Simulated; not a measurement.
# K on Al(100): change of the work function

How does K on the hollow site change the work function of Al(100) as the layer fills?

Main program and level: unnamed code; plane-wave DFT, PBE, built-in PAW.

### 1. Starting point

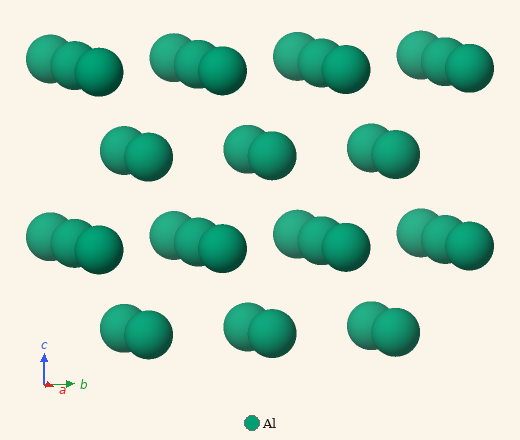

Start, viewed from the side, with the c axis up; aluminium teal. 2×3×1 cells are drawn. Some periodic images of atoms are drawn too.

The cell holds 4 atoms: 4 Al. Cell: a = 2.864 Å, b = 2.864 Å, c = 24.075 Å, α = 90.0°, β = 90.0°, γ = 90.0°. Vacuum lies along c.

### 2. The clean slab

The bare slab comes first, as the zero from which every change is counted. The two lowest layers are held at bulk places and the upper ones relax. The dipole correction removes the false field that a one-sided slab makes across the periodic vacuum, so each face gets a flat vacuum level of its own.

The input, input.yaml:

```yaml
crystal:
  lattice:
    - [2.8637824638, 0.0, 0.0]
    - [0.0, 2.8637824638, 0.0]
    - [0.0, 0.0, 24.075]
  atoms:
    - { symbol: Al, position: [0.5, 0.5, 0.3738317757] }
    - { symbol: Al, position: [0.0, 0.0, 0.4579439252] }
    - { symbol: Al, position: [0.5, 0.5, 0.5420560748] }
    - { symbol: Al, position: [0.0, 0.0, 0.6261682243] }
kpoints:
  mp_grid: { grid: [12, 12, 1] }
hamiltonian:
  xc: pbe
scf:
  occupations: { method: fermi_dirac, width: 0.1 }
  convergence: { dr2_threshold: 1.0e-08 }
efield:
  axis: 3
  dipole_correction: true
  ramp_position: 0.97
  ramp_width: 0.06
relax:
  f_tol: 0.02
  max_steps: 60
  constraints: [{ sites: [0, 1] }]
output:
  write_potential: true
  write_density: true
  volumetric_format: npy
```

Command:

```bash
$ dft run input.yaml --threads 2 --pin off --max-ram 4096MiB --backend cpu --events-out ev --progress --plain --runs-dir out
```

Numbers of over 12 decimals in the logs are rounded to 6 here.

The program printed:

```text
Engine: dft, aarch64-unknown-linux-gnu
Pseudopotentials: kind: paw
Pseudopotential: Al, paw, valence charge 3, recommended cutoff 420 eV (normal), Al.paw
Functional definition: PBE
  parameter kappa = 0.804
  parameter beta = 0.066725
  exchange = pbe_x(kappa = kappa, mu = beta*pi^2/3)
  correlation = pbe_c(beta = beta)
Crystal: 4 atoms, lattice volume = 197.445 Å³
Basis set: ecut = 420 eV, 3877 PW (Γ), exchange–correlation on 40×40×324 points (8 copies of the dense FFT grid, shifted against one another)
Bands: 10, of which v1, the nominal top of the filled ones, is band 6 counted from 1 (5 counted from 0)
Symmetry: 8 space group operations
k-points: 28 of 144
Non-local potential: Al, projectors of the file, l = 0: 2, l = 1: 2, l = 2: 1
PAW form: soft (Blöchl's): semilocal exchange-correlation on the pseudo side does not see the compensation charge
PAW one-centre angular grid: Al, 110 points (default); XC on 64 Gauss nodes
Initial density: superposition of atomic densities (neutral atoms: chi_scale 0, normalization atom), corrected by the library's trained network
Initial wavefunctions: pseudopotential atomic-orbital guess
Functional: x = pbe(κ = 0.804, μ = 0.219515), c = pbe(β = 0.066725)
SCF iter   1: F=—  HF=-2149.073312 eV  |F-HF|=—  |Δ(HF+E_count)|=         —  Δρ=1.35e-3  dr2=4.43e-2  ethr=1.77e-3  p=0.000 e·Å  D=4.85e-14 V/Å  ΔV_dip=-0.00 eV  dr2_dipole=8.88e-8  V_vac-E_F(+/−)=4.19/4.19 eV  ⟨swp⟩=7.7  Hψ=2497  notcnv=0
efield: sawtooth ramp at fractional position 0.9700 (set: `efield.ramp_position`, or a place that a band, a saddle search or an elastic batch's reference lends), width 0.0600; the density the first Hamiltonian is built on has a dipole p = 0.000 e·Å; the dipole correction subtracts the counter field D = 4.85e-14 V/Å, which shifts the + side's vacuum level by -0.00 eV against the − side's; the planar-averaged density in the ramp window peaks in size at 7.4e-6 e/Å³
preconditioner: auto → LDOS  [metal: Δε(μ)=0.111 eV  Ē_g=6.245 eV  σ=0.100 eV  W_gap=0.27  n_scr=12 (ndim 8)  ℏωp=9.2 eV  f_vac=0.539  D(μ)=1.77/eV (n_scr^D=8)  β→1.0]
SCF iter   2: F=—  HF=-2149.069339 eV  |F-HF|=—  |Δ(HF+E_count)|=   3.97e-3  Δρ=3.72e-4  dr2=2.51e-4  ethr=3.69e-4  p=-0.000 e·Å  D=-1.60e-6 V/Å  ΔV_dip=0.00 eV  dr2_dipole=1.12e-7  V_vac-E_F(+/−)=4.30/4.30 eV  ⟨swp⟩=1.2  Hψ=520  notcnv=0
SCF iter   3: F=—  HF=-2149.069584 eV  |F-HF|=—  |Δ(HF+E_count)|=   2.45e-4  Δρ=6.51e-5  dr2=6.56e-5  ethr=2.09e-6  p=0.000 e·Å  D=1.17e-6 V/Å  ΔV_dip=-0.00 eV  dr2_dipole=1.44e-9  V_vac-E_F(+/−)=4.30/4.30 eV  ⟨swp⟩=2.6  Hψ=554  notcnv=0
SCF iter   4: F=—  HF=-2149.069765 eV  |F-HF|=—  |Δ(HF+E_count)|=   1.81e-4  Δρ=1.90e-5  dr2=7.49e-6  ethr=5.47e-7  p=0.000 e·Å  D=1.08e-6 V/Å  ΔV_dip=-0.00 eV  dr2_dipole=3.03e-11  V_vac-E_F(+/−)=4.30/4.30 eV  ⟨swp⟩=1.5  Hψ=319  notcnv=0
SCF iter   5: F=—  HF=-2149.069768 eV  |F-HF|=—  |Δ(HF+E_count)|=   2.21e-6  Δρ=2.85e-6  dr2=1.76e-8  ethr=6.24e-8  p=0.000 e·Å  D=1.02e-7 V/Å  ΔV_dip=-0.00 eV  dr2_dipole=2.53e-10  V_vac-E_F(+/−)=4.30/4.30 eV  ⟨swp⟩=2.1  Hψ=349  notcnv=0
SCF iter   6: F=-2149.069768 eV  HF=-2149.069768 eV  |F-HF|=2.17e-9  |Δ(HF+E_count)|=   1.32e-7  Δρ=9.95e-7  dr2=8.50e-9  ethr=8.33e-11  p=0.000 e·Å  D=2.78e-7 V/Å  ΔV_dip=-0.00 eV  dr2_dipole=9.34e-11  V_vac-E_F(+/−)=4.30/4.30 eV  ⟨swp⟩=10.3  Hψ=2053  notcnv=0
SCF 1 converged in 6 iterations: F = -2149.069768 eV  dr2 = 8.50e-9
  greatest PAW one-centre occupation: 0.476 electrons in one spin orbital (limit 2), on the Al atom at site 0 (counted from 0), in its partial waves of l = 0
relax step   1: F+E_penalty+E_count = -2149.06976777 eV  Δ(F+E_penalty+E_count) = +0.000e0 eV  max|allowed force component| = 8.598e-2 eV/Å  Δτ_max = 0.0000 Å  (6 SCF iters, accepted)
Initial density: handed on by an earlier stage of this run
Initial wavefunctions: those handed on with the density
iter 1 solved again at ethr=3.58e-5 eV; its pass at ethr=3.10e-3 eV (dr2=4.30e-3 eV) is discarded
SCF iter   1: F=—  HF=-2149.070734 eV  |F-HF|=—  |Δ(HF+E_count)|=         —  Δρ=3.87e-4  dr2=4.25e-3  ethr=3.58e-5  p=0.000 e·Å  D=2.79e-7 V/Å  ΔV_dip=-0.00 eV  dr2_dipole=8.48e-4  V_vac-E_F(+/−)=4.30/4.30 eV  ⟨swp⟩=1.1  Hψ=1337  notcnv=0
efield: sawtooth ramp at fractional position 0.9700 (set: `efield.ramp_position`, or a place that a band, a saddle search or an elastic batch's reference lends), width 0.0600; the density the first Hamiltonian is built on has a dipole p = 0.000 e·Å; the dipole correction subtracts the counter field D = 2.79e-7 V/Å, which shifts the + side's vacuum level by -0.00 eV against the − side's; the planar-averaged density in the ramp window peaks in size at 1.1e-7 e/Å³
preconditioner: auto → LDOS  [metal: Δε(μ)=0.091 eV  Ē_g=6.216 eV  σ=0.100 eV  W_gap=0.22  n_scr=12 (ndim 8)  ℏωp=9.2 eV  f_vac=0.537  D(μ)=1.89/eV (n_scr^D=10)  β→1.0]
SCF iter   2: F=—  HF=-2149.070368 eV  |F-HF|=—  |Δ(HF+E_count)|=   3.66e-4  Δρ=2.37e-4  dr2=6.53e-4  ethr=3.54e-5  p=0.000 e·Å  D=5.37e-5 V/Å  ΔV_dip=-0.00 eV  dr2_dipole=5.89e-5  V_vac-E_F(+/−)=4.30/4.30 eV  ⟨swp⟩=2.3  Hψ=395  notcnv=0
SCF iter   3: F=—  HF=-2149.070334 eV  |F-HF|=—  |Δ(HF+E_count)|=   3.37e-5  Δρ=4.24e-5  dr2=3.63e-5  ethr=5.44e-6  p=0.000 e·Å  D=3.76e-4 V/Å  ΔV_dip=-0.01 eV  dr2_dipole=5.08e-6  V_vac-E_F(+/−)=4.29/4.30 eV  ⟨swp⟩=2.6  Hψ=441  notcnv=0
SCF iter   4: F=—  HF=-2149.070508 eV  |F-HF|=—  |Δ(HF+E_count)|=   1.74e-4  Δρ=8.66e-6  dr2=3.60e-7  ethr=3.03e-7  p=0.000 e·Å  D=3.71e-4 V/Å  ΔV_dip=-0.01 eV  dr2_dipole=7.84e-10  V_vac-E_F(+/−)=4.29/4.30 eV  ⟨swp⟩=1.8  Hψ=407  notcnv=0
SCF iter   5: F=—  HF=-2149.070509 eV  |F-HF|=—  |Δ(HF+E_count)|=   2.68e-7  Δρ=2.82e-6  dr2=1.69e-8  ethr=3.00e-9  p=0.000 e·Å  D=3.75e-4 V/Å  ΔV_dip=-0.01 eV  dr2_dipole=8.23e-10  V_vac-E_F(+/−)=4.29/4.30 eV  ⟨swp⟩=2.5  Hψ=523  notcnv=0
SCF iter   6: F=-2149.070509 eV  HF=-2149.070509 eV  |F-HF|=3.51e-9  |Δ(HF+E_count)|=   4.54e-8  Δρ=6.32e-7  dr2=1.37e-9  ethr=8.33e-11  p=0.000 e·Å  D=3.78e-4 V/Å  ΔV_dip=-0.01 eV  dr2_dipole=1.04e-10  V_vac-E_F(+/−)=4.29/4.30 eV  ⟨swp⟩=9.2  Hψ=1838  notcnv=0
SCF 2 converged in 6 iterations: F = -2149.070509 eV  dr2 = 1.37e-9
  greatest PAW one-centre occupation: 0.477 electrons in one spin orbital (limit 2), on the Al atom at site 3 (counted from 0), in its partial waves of l = 0
relax step   2: F+E_penalty+E_count = -2149.07050878 eV  Δ(F+E_penalty+E_count) = -7.410e-4 eV  max|allowed force component| = 1.989e-2 eV/Å  Δτ_max = 0.0157 Å  (6 SCF iters, accepted)
NSCF: frozen V_eff on 28 k-points
the search or the solves at the SCF's close seem to have found levels that the self-consistency loop had missed (the run counts 1). By its estimate they hold under 1e-12 electrons; where the run keeps them, the occupations were computed again with them
WARN: The output density's exchange-correlation potential varies sharply where the density is thin. Do not read a vacuum level from v_tot or v_xc, or from such a field of the output density. On a cell that repeats whose density bears no net charge and no dipole along the vacuum's axis use v_es (v_loc + v_h of the components); under efield.dipole_correction with no amplitude use v_es + v_field, which holds any externa [...]
SCF converged after 6 iterations
Free energy (F): -2149.070509 eV
Harris-Foulkes:  -2149.070509 eV  (|F-HF|=3.51e-9)
Internal energy: -2149.011085 eV  (E = F + TS)
E sigma→0 (E₀):  -2149.040797 eV
Entropy (-TS):   -0.059424 eV (-14.856 meV/atom)
Fermi energy:    -0.147918 eV
Dipole field:    D = 0.000364 V/Å  (p = 0.000397 e·Å, saw-weighted, corrected)
Work function:   Φ+ = 4.2929 eV   Φ− = 4.3016 eV
Levels:          The Fermi level and band energies are counted from a zero that moves with the ramp; work functions are not
--- Per-component energies (eV) ---
  E_band       = -50.329324
  E_kinetic    = 85.713780
  E_local      = -2761.718043  (includes V_loc(G=0)·N_el)
  E_nonlocal   = 41.955323
  E_hartree    = 1354.964325
  E_xc         = -155.889557
  E_vxc        = -111.721352  (∫ρ·V_xc dr)
  E_paw        = -1869.136310  (= ΣΔE_a)
  E_vpaw       = -14.488216  (= ΣTr[D̂ρ^β])
  E_aug_tail   = -0.000009  (compensation charges beyond the density's cutoff)
  E_efield     = 0.000000  (sawtooth field / dipole correction)
  E_vefield    = 0.000005  (∫n·V_field dr)
  E_ewald      = 1155.099405
  E_smearing   = -0.059424  (= −TS)
  E_closure    = -0.000000  (closes the sum)
  Σ components = -2149.070509   (vs F -2149.070509, Δ=0.00e0)
--- Forces (eV/Å), atoms counted from 1 ---
  atom   1  Al     0.00000000     0.00000000    -0.04353659
  atom   2  Al     0.00000000     0.00000000     0.03675531
  atom   3  Al    -0.00000000     0.00000000     0.01989361
  atom   4  Al     0.00000000     0.00000000    -0.01311337
  max |Σ_I F_I| component: 1.04e-6 eV/Å
--- Band table (eV; the first three rows and the last of 28) ---
  k-point 0: bands = ["-10.7344", "-9.3519", "-7.2434", "-4.4197", "-2.1006", "1.3274", "3.2832", "4.1394", "4.3751", "5.5434"]
  k-point 1: bands = ["-10.6095", "-9.2280", "-7.1208", "-4.2979", "-1.9846", "1.4396", "3.4047", "3.5200", "4.2685", "4.4924"]
  k-point 2: bands = ["-10.2356", "-8.8569", "-6.7537", "-3.9335", "-1.6377", "1.1533", "1.8770", "2.5034", "3.7893", "4.4870"]
  k-point 27: bands = ["-2.5943", "-2.5943", "-1.3140", "-1.3140", "-1.2842", "-1.2630", "0.1501", "0.1695", "0.6486", "0.6486"]
--- Relaxed structure (2 steps of the walk, 2 accepted, 0 SCFs on fresh bases) ---
  F+E_penalty+E_count = -2149.07050878 eV   max|allowed force component| = 1.989e-2 eV/Å
  atoms:
    - { symbol: Al, position: [0.5, 0.5, 0.373832] }
    - { symbol: Al, position: [0.0, 0.0, 0.457944] }
    - { symbol: Al, position: [0.5, 0.5, 0.541405] }
    - { symbol: Al, position: [0, 0.0, 0.626621] }
```

Wall time 7.4 s (2 threads of Arm Neoverse V1, shared host); peak memory 0.36 GiB; 13 s of CPU time.

Relaxation path:

```tsv
step	energy less that of the first step (eV)	largest force component (eV/Å)
1	0.0000	0.0860
2	-0.0007	0.0199
```

The run keeps the 8 symmetry operations that it works with, so distortions that break them were not tested.

The atoms that moved most (Å):

```tsv
atom	dx	dy	dz	length
Al3	0.000	0.000	-0.016	0.016
Al4	0.000	0.000	0.011	0.011
```

Numbers from this step:

- energy at zero smearing: -2149.0408 eV
- work function, upper face: 4.293 eV
- dipole along the normal: 3.97e-4 e·Å

Running mean over 2.025 Å of the planar mean; the ramp of the sawtooth is left out. Table of electron's electrostatic potential energy less the Fermi level by z:

```tsv
z (Å)	electron's electrostatic potential energy less the Fermi level (eV)
3	4.30
4	4.30
5	4.30
6	4.23
7	3.50
8	-0.524
9	-4.18
10	-4.56
11	-4.58
12	-4.62
13	-4.56
14	-4.45
15	-4.25
16	-0.942
17	3.30
18	4.21
19	4.29
20	4.29
21	4.29
```

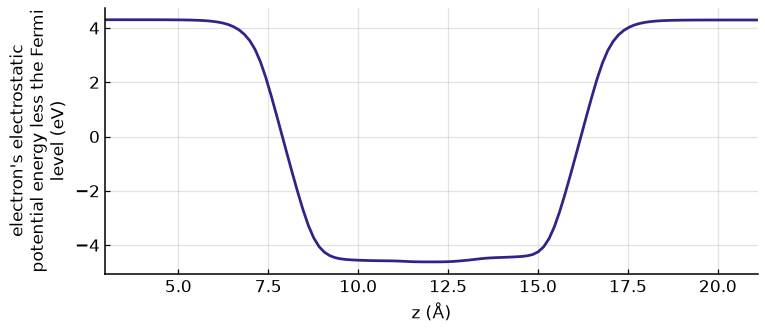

Electron's electrostatic potential energy less the Fermi level, plotted against z.

The relaxation took 2 steps and lowered the energy by 7.4e-4 eV; the largest force on the free atoms ends at 0.020 eV/Å.

The work function of the upper face is 4.29 eV.

(Continued in part 2 of 4.)

[Logs are printed without paths, hosts, clocks, repeated set-up lines and the standing remarks that a program may print on its own settings, such as how far it seeks lower states.]

[Hosts, paths, dates, database ids (printed as entryN), source tags and the programs' standing remarks are cut or masked in the printed files.]

[Maps of the electrostatic potential energy from the program leave out the sawtooth potential of an applied field or a dipole correction, so their vacuum need not be flat; planar profiles and work functions include it.]
